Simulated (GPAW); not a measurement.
## Core-hole calculation of the O K edge in wurtzite (ZnO)₁₋ₓ(CdO)ₓ at x = 0.875

Aim: the O K edge in wurtzite (ZnO)₁₋ₓ(CdO)ₓ at x = 0.875, one member of a composition series.

Method: X-ray absorption from dipole matrix elements to empty bands, plane-wave PAW PBE, in GPAW 26.7.0.

**1. Set-up**

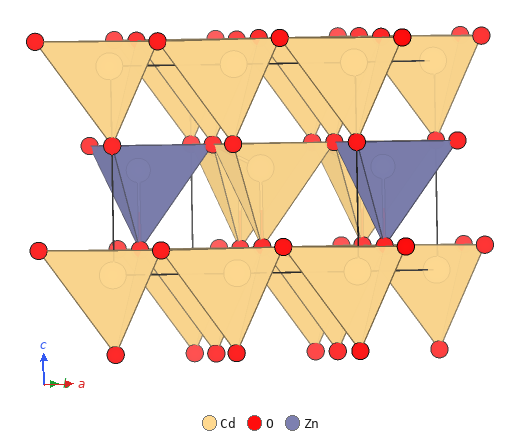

Start, viewed slightly off an axis; cadmium orange, oxygen red, zinc blue. Some periodic images of atoms are drawn too.

The cell holds 16 atoms: 7 Cd, 8 O and 1 Zn. Its edges and angles: a = 7.218 Å, b = 6.251 Å, c = 5.778 Å, α = 90.0°, β = 90.0°, γ = 90.0°. 16-atom wurtzite cell, 7 of 8 Zn sites taken by Cd at random, lattice constants typed for the ends and interpolated (Vegard).

Coordinates:

```xyz
16
Lattice="7.2175 0.0000 0.0000 0.0000 6.2505 0.0000 0.0000 0.0000 5.7784" Properties=species:S:1:pos:R:3 pbc="T T T"
Cd    7.1853    6.2422    5.7767
O     7.2119    2.0996    0.6875
Zn    7.2047    2.0897    2.8850
O     0.0165    6.2318    3.5779
Cd    1.7968    3.1241    0.0214
O     1.7912    5.2060    0.6689
Cd    1.8186    5.2027    2.9234
O     1.8149    3.1154    3.5681
Cd    3.6299    0.0070    0.0037
O     3.6073    2.0880    0.7072
Cd    3.5958    2.0865    2.8912
O     3.5781    6.2476    3.5752
Cd    5.4062    3.1150    0.0138
O     5.4071    5.1758    0.7092
Cd    5.4100    5.2129    2.8836
O     5.3923    3.1325    3.5764
```

**2. Relaxation**

The cell was built by hand, so its atoms are relaxed first: near-edge features follow bond lengths closely.

File relax.py:

```python
import numpy as np
from ase import Atoms
from ase.parallel import parprint, paropen
from gpaw import GPAW, PW, FermiDirac, Mixer, MixerDif, setup_paths
from ase.optimize import BFGS

atoms = Atoms('CdOZnOCdOCdOCdOCdOCdOCdO',
    cell=[[7.2175, 0, 0],
     [0, 6.250538, 0],
     [0, 0, 5.778375]],
    scaled_positions=[[0.995538, 0.998666, 0.999709],
     [0.999231, 0.335914, 0.11898],
     [0.998229, 0.334319, 0.499268],
     [0.002288, 0.996998, 0.619193],
     [0.248947, 0.499808, 0.00371],
     [0.248181, 0.832888, 0.115759],
     [0.251966, 0.832353, 0.505918],
     [0.251458, 0.498429, 0.617499],
     [0.502926, 0.001127, 0.000632],
     [0.499805, 0.334051, 0.122388],
     [0.498211, 0.333815, 0.50035],
     [0.495747, 0.999537, 0.618716],
     [0.749035, 0.498362, 0.002383],
     [0.749165, 0.828056, 0.12274],
     [0.749561, 0.833999, 0.499026],
     [0.747119, 0.501155, 0.618926]],
    pbc=True)
atoms.calc = GPAW(legacy_gpaw=True, mode=PW(500, force_complex_dtype=True), xc='PBE', setups={},
    kpts={'size': (3, 3, 3), 'gamma': True}, occupations=FermiDirac(0.08),
    charge=0, mixer=Mixer(0.1, 5, 50), maxiter=150,
    convergence={'density': 0.0001, 'eigenstates': 1e-6}, txt='relax.txt')
steps = []
opt = BFGS(atoms, logfile='-')
opt.attach(lambda: steps.append([atoms.get_potential_energy(), float(np.linalg.norm(atoms.get_forces(), axis=1).max())]))
done = opt.run(fmax=0.05, steps=30)
out = dict(done=bool(done), steps=steps, frac=atoms.get_scaled_positions().tolist())
import json
with paropen('out.json', 'w') as f:
    json.dump(out, f)
```

Started as:

```console
$ OMP_NUM_THREADS=1 mpirun -n 4 gpaw python relax.py
```

Numbers of over 12 decimals in the logs are rounded to 6 here.

Log:

```text
Input parameters:
  convergence: {density: 0.0001,
                eigenstates: 1e-06}
  kpts: {gamma: True,
         size: (3, 3, 3)}
  maxiter: 150
  mixer: {backend: pulay,
          beta: 0.1,
          method: separate,
          nmaxold: 5,
          weight: 50}
  mode: {ecut: 500.0,
         force_complex_dtype: True,
         name: pw}
  occupations: {fixmagmom: False,
                name: fermi-dirac,
[...]
Forces in eV/Ang:
[...]
14 Cd    0.01470   -0.01379   -0.02425
 15 O    -0.01634    0.00863   -0.00712
Step     Time          Energy          fmax
BFGS:    0 02:05:18      -62.286656        1.525989
BFGS:    1 02:05:39      -62.415228        1.385147
BFGS:    2 02:06:14      -62.840830        0.574466
BFGS:    3 02:06:41      -62.890681        0.326447
[...]
BFGS:   10 02:08:50      -62.942113        0.052351
BFGS:   11 02:09:02      -62.942374        0.049956
[key lines of the parts left out:]
Converged after 4 iterations.
Dipole moment: (1.089472, -3.000304, -3.667807) |e|*Ang
Free energy:    -62.942374
Fermi level: 3.61665
```

Run time: 4.5 min. Hardware: 4 MPI ranks of Intel Xeon Platinum 8488C (Sapphire Rapids), shared host; peak memory 0.39 GiB; 18 min of CPU time.

In 11 steps the energy fell by 656 meV (energies extrapolated to zero smearing) and the largest force to 0.050 eV/Å. Atom 4 (O; the text counts from 1, the script from 0) is among those that moved most, by 0.20 Å.

**3. The field without a hole**

The ground state comes first: it tells whether the system has a gap, which decides how the excited electron is treated.

File scf.py:

```python
import numpy as np
from ase import Atoms
from ase.parallel import parprint, paropen
from gpaw import GPAW, PW, FermiDirac, Mixer, MixerDif, setup_paths
from gpaw.test import gen
setup_paths.insert(0, '.')
gen('O', name='nch1s', xcname='PBE', corehole=(1, 0, 0), write_xml=True)
from gpaw.mpi import world
world.barrier()

atoms = Atoms('CdOZnOCdOCdOCdOCdOCdOCdO',
    cell=[[7.2175, 0, 0],
     [0, 6.250538, 0],
     [0, 0, 5.778375]],
    scaled_positions=[[0.9989623, 0.0084768, 0.9990148],
     [0.9991388, 0.3325733, 0.1519428],
     [0.9991899, 0.3330399, 0.4987629],
     [0.9995976, 0.0284219, 0.6120697],
     [0.2424496, 0.4955982, 0.9992808],
     [0.2462142, 0.8315836, 0.1160152],
     [0.2424496, 0.831248, 0.5024976],
     [0.2291694, 0.4873971, 0.6104375],
     [0.4993109, 0.9989842, 0.0028964],
     [0.4991198, 0.3366945, 0.1165117],
     [0.4988952, 0.3361192, 0.5039193],
     [0.4995467, 0.9954022, 0.6151823],
     [0.7557486, 0.4948343, 0.9989486],
     [0.7520531, 0.8307176, 0.1165436],
     [0.7565421, 0.8318109, 0.5030037],
     [0.7689339, 0.4874813, 0.6103335]],
    pbc=True)
atoms.calc = calc = GPAW(legacy_gpaw=True, mode=PW(500, force_complex_dtype=True), xc='PBE', setups={1: 'nch1s'},
    kpts={'size': (3, 3, 3), 'gamma': True}, occupations=FermiDirac(0.05),
    charge=0, mixer=Mixer(0.1, 5, 50), maxiter=150,
    convergence={'density': 0.0001, 'eigenstates': 1e-6}, txt='scf.txt')
energy = atoms.get_potential_energy() + calc.get_reference_energy()
ef = calc.get_fermi_level()
out = dict(energy=energy, fermi=ef, forces=atoms.get_forces().tolist())
parprint(f'all-electron energy {energy:.4f} eV, Fermi level {ef:.4f} eV')
ev = np.array([[calc.get_eigenvalues(k, s) for k in range(len(calc.get_ibz_k_points()))] for s in range(calc.get_number_of_spins())])
out['homo'], out['lumo'], out['counts'] = ev[ev < ef].max(), ev[ev > ef].min(), sorted(set((ev < ef).sum((0, 2)).tolist()))
out['filled'] = (ev[:, 0] < ef).sum(1).tolist()
import json
with paropen('out.json', 'w') as f:
    json.dump(out, f)
```

Started as:

```console
$ OMP_NUM_THREADS=1 mpirun -n 4 gpaw python scf.py
```

Log:

```text
Input parameters:
  convergence: {density: 0.0001,
                eigenstates: 1e-06}
  kpts: {gamma: True,
         size: (3, 3, 3)}
  maxiter: 150
  mixer: {backend: pulay,
          beta: 0.1,
          method: separate,
          nmaxold: 5,
          weight: 50}
  mode: {ecut: 500.0,
         force_complex_dtype: True,
         name: pw}
  occupations: {fixmagmom: False,
                name: fermi-dirac,
                width: 0.05}
  setups: {1: nch1s}
  xc: PBE

Initialize ...

[... PAW data sets ...]

Reference energy: -1130399.973531  # eV

Spin-paired calculation

[... convergence settings ...]
Symmetries present (total): 1
  [... symmetry matrices ...]

27 k-points: 3 x 3 x 3 Monkhorst-Pack grid
14 k-points in the irreducible part of the Brillouin zone
       k-points in crystal coordinates                weights
   0:     0.00000000    0.00000000    0.00000000          1/27
   1:     0.00000000    0.00000000    0.33333333          2/27
   2:     0.00000000    0.33333333   -0.33333333          2/27
   3:     0.00000000    0.33333333    0.00000000          2/27
   4:     0.00000000    0.33333333    0.33333333          2/27
   5:     0.33333333   -0.33333333   -0.33333333          2/27
   6:     0.33333333   -0.33333333    0.00000000          2/27
   7:     0.33333333   -0.33333333    0.33333333          2/27
   8:     0.33333333    0.00000000   -0.33333333          2/27
   9:     0.33333333    0.00000000    0.00000000          2/27
          ...
  13:     0.33333333    0.33333333    0.33333333          2/27

Wave functions: Plane wave expansion
  Cutoff energy: 500.000 eV
  Number of coefficients (min, max): 6595, 6653
  Pulay-stress correction: 0.000000 eV/Ang^3 (de/decut=0.000000)
  Using FFTW library
  Wavefunction extrapolation:
    Improved wavefunction reuse through dual PAW basis

Occupation numbers: Fermi-Dirac:
  width: 0.0500  # eV

Eigensolver
   Davidson(niter=2)

Densities:
  Coarse grid: 40*35*30 grid
  Fine grid: 80*70*60 grid
  Total Charge: 0.000000

Density mixing:
  Method: separate
  Backend: pulay
  Linear mixing parameter: 0.1
  old densities: 5
  Width of damping distribution: 1.1
  Damping of long wavelength oscillations: 50

[... Hamiltonian set-up ...]
Number of atoms: 16
Number of atomic orbitals: 104
Number of bands in calculation: 91
Number of valence electrons: 144
Bands to converge: occupied

... initialized

Initializing position-dependent things.

Density initialized from atomic densities
Creating initial wave functions:
  91 bands from LCAO basis set

Positions:
   0 Cd     7.210010    0.052985    5.772682    ( 0.0000,  0.0000,  0.0000)
   1 O      7.211284    2.078762    0.877982    ( 0.0000,  0.0000,  0.0000)
   2 Zn     7.211653    2.081679    2.882039    ( 0.0000,  0.0000,  0.0000)
   3 O      7.214596    0.177652    3.536768    ( 0.0000,  0.0000,  0.0000)
   4 Cd     1.749880    3.097755    5.774219    ( 0.0000,  0.0000,  0.0000)
   5 O      1.777051    5.197845    0.670379    ( 0.0000,  0.0000,  0.0000)
   6 Cd     1.749880    5.195747    2.903620    ( 0.0000,  0.0000,  0.0000)
[...]
13 O      5.427943    5.192432    0.673433    ( 0.0000,  0.0000,  0.0000)
  14 Cd     5.460343    5.199266    2.906544    ( 0.0000,  0.0000,  0.0000)
  15 O      5.549780    3.047020    3.526736    ( 0.0000,  0.0000,  0.0000)

Unit cell:
           periodic     x           y           z      points  spacing
  1. axis:    yes    7.217500    0.000000    0.000000    40     0.1804
  2. axis:    yes    0.000000    6.250538    0.000000    35     0.1786
  3. axis:    yes    0.000000    0.000000    5.778375    30     0.1926

  Lengths:   7.217500   6.250538   5.778375
  Angles:   90.000000  90.000000  90.000000

Effective grid spacing dv^(1/3) = 0.1838

iter:   1   -77.368274
iter:   2   -69.174109   -1.15  -0.95
iter:   3   -63.240194   -0.86  -1.07
iter:   4   -63.155787   -2.04  -1.43
iter:   5   -62.937596   -2.49  -1.61
iter:   6   -62.934360   -2.76  -2.58
iter:   7   -62.928487c  -3.51  -2.48
iter:   8   -62.933136c  -3.79  -2.87
iter:   9   -62.929375c  -4.12  -2.75
iter:  10   -62.929353c  -4.68  -3.33
iter:  11   -62.929303c  -5.12  -3.67
iter:  12   -62.929301c  -6.26c -4.16c

Converged after 12 iterations.

Dipole moment: (1.089792, -2.999459, -3.670410) |e|*Ang

Energy contributions relative to reference atoms: (reference = -1130399.973531)

Kinetic:       +165.230129
Potential:     -145.933852
External:        +0.000000
XC:             -82.583486
Entropy (-ST):   -0.010779
Local:           +0.363296
SIC:             +0.000000
--------------------------
Free energy:    -62.934691
Extrapolated:   -62.929301

Showing only first 2 kpts
 Kpt  Band  Eigenvalues  Occupancy
  0    70      3.42367    1.82698
  0    71      3.50174    1.37808
  0    72      3.50606    1.34048
  0    73      7.46065    0.00000

  1    70      3.35203    1.95580
  1    71      3.35990    1.94846
  1    72      4.94874    0.00000
  1    73      6.61394    0.00000

Fermi level: 3.54152

No gap
No difference between direct/indirect transitions

Forces in eV/Ang:
  0 Cd   -0.00444    0.01956   -0.01596
  1 O     0.00517    0.02094    0.02346
  2 Zn   -0.00897    0.00863    0.02191
  3 O    -0.00038    0.01709   -0.00146
  4 Cd    0.00104   -0.00311   -0.02003
  5 O     0.02352   -0.00822   -0.01942
  6 Cd   -0.00721    0.00398   -0.00493
[...]
13 O    -0.01945    0.01444   -0.03367
 14 Cd    0.01124   -0.02116   -0.01524
 15 O    -0.01010    0.00504   -0.00433
Scalar-relativistic atomic PBE calculation for O (Oxygen, Z=8)
Core hole in 1s state (1s occupation: 2.0)
300 radial gridpoints.
|------------------------------------------------|
|------------------------------------------------|
[... the atom generator's iteration count ...]

Energy contributions:
-------------------------
Kinetic:      +74.889487
XC:            -8.275248
Potential:   -141.614183
-------------------------
Total:        -74.999944

state      eigenvalue         ekin         rmax
-----------------------------------------------
1s^2.0 :   -18.913699    29.145489        0.129
2s^2.0 :    -0.880545     3.220963        0.871
2p^4.0 :    -0.331818     2.539146        0.819
-----------------------------------------------
(units: Bohr and Hartree)

Generating PAW setup
Kinetic energy of the core from tauc = 58.337696
Cutoffs:
rc(s)=1.300
rc(p)=1.130
rc(d)=1.170
rc(vbar)=1.300
rc(comp)=1.260
rc(nct)=1.300

Kinetic energy of the core states: 58.290978
Charge: 0.0
Core electrons: 2.0
Valence electrons: 6.0
Pseudo-core charge: 0.000736
Shape function alpha=6.299
Pseudo-electron charge 5.680117
state    eigenvalue         norm
--------------------------------
2s(2) :    -0.880545     1.081993
*s    :     0.119455
2p(4) :    -0.331818     0.878848
*p    :     0.668182
*d    :     0.000000
--------------------------------

Diagonalizing with gridspacing h=0.050

state   all-electron     PAW
-------------------------------
2s:      -0.880545    -0.881653
2p:      -0.331818    -0.335594
*d:                    0.049820
*f:                    0.077145
-------------------------------
all-electron energy -1130462.9028 eV, Fermi level 3.5415 eV
```

It took 45 s on 4 MPI ranks; peak memory 0.36 GiB.

The mesh shows no gap, so the system is treated as a metal and the core electron is put at the Fermi level (neutral cell).

**4. Cell without a hole, the energy reference**

The photon energy needs a difference of total energies, so the cell and mesh of the coming hole run are first run without a hole.

Changes to scf.py since step 3:

```diff
@@ -32,3 +32,3 @@
 atoms.calc = calc = GPAW(legacy_gpaw=True, mode=PW(500, force_complex_dtype=True), xc='PBE', setups={1: 'nch1s'},
-    kpts={'size': (3, 3, 3), 'gamma': True}, occupations=FermiDirac(0.05),
+    kpts={'size': (3, 3, 3), 'gamma': True}, occupations=FermiDirac(0.1),
     charge=0, mixer=Mixer(0.1, 5, 50), maxiter=150,
```

Log:

```text
Input parameters:
  convergence: {density: 0.0001,
                eigenstates: 1e-06}
  kpts: {gamma: True,
         size: (3, 3, 3)}
  maxiter: 150
  mixer: {backend: pulay,
          beta: 0.1,
          method: separate,
          nmaxold: 5,
          weight: 50}
  mode: {ecut: 500.0,
         force_complex_dtype: True,
         name: pw}
  occupations: {fixmagmom: False,
                name: fermi-dirac,
[...]
2s(2) :    -0.880545     1.081993
*s    :     0.119455
2p(4) :    -0.331818     0.878848
*p    :     0.668182
*d    :     0.000000
--------------------------------

Diagonalizing with gridspacing h=0.050

state   all-electron     PAW
-------------------------------
2s:      -0.880545    -0.881653
2p:      -0.331818    -0.335594
*d:                    0.049820
*f:                    0.077145
-------------------------------
all-electron energy -1130462.9060 eV, Fermi level 3.6784 eV
[key lines of the parts left out:]
Converged after 12 iterations.
Dipole moment: (1.089857, -2.999958, -3.669361) |e|*Ang
Free energy:    -62.948261
Fermi level: 3.67839
```

Elapsed: 44 s, on 4 MPI ranks; peak memory 0.36 GiB; 2.9 min of CPU time.

Reference energy: -1130462.906 eV with the cores included.

[end of part 1 of 3]

[Banner, clock and machine lines of the logs are left out without a mark of their own.]

[Logs are printed without paths, hosts, clocks, repeated set-up lines and the standing remarks that a program may print on its own settings, such as how far it seeks lower states.]

[Hosts, paths, dates, database ids (printed as entryN), source tags and the programs' standing remarks are cut or masked in the printed files.]

[Lists of maxima count a maximum above −3 eV only where it reaches 4 % of the highest in the window and stands out from its surroundings by 2 % of it (1.5 % where it reaches 55 %); shoulders and weaker maxima are passed over, and of the rest the first, up to two pre-edge ones and the few strongest are named.]
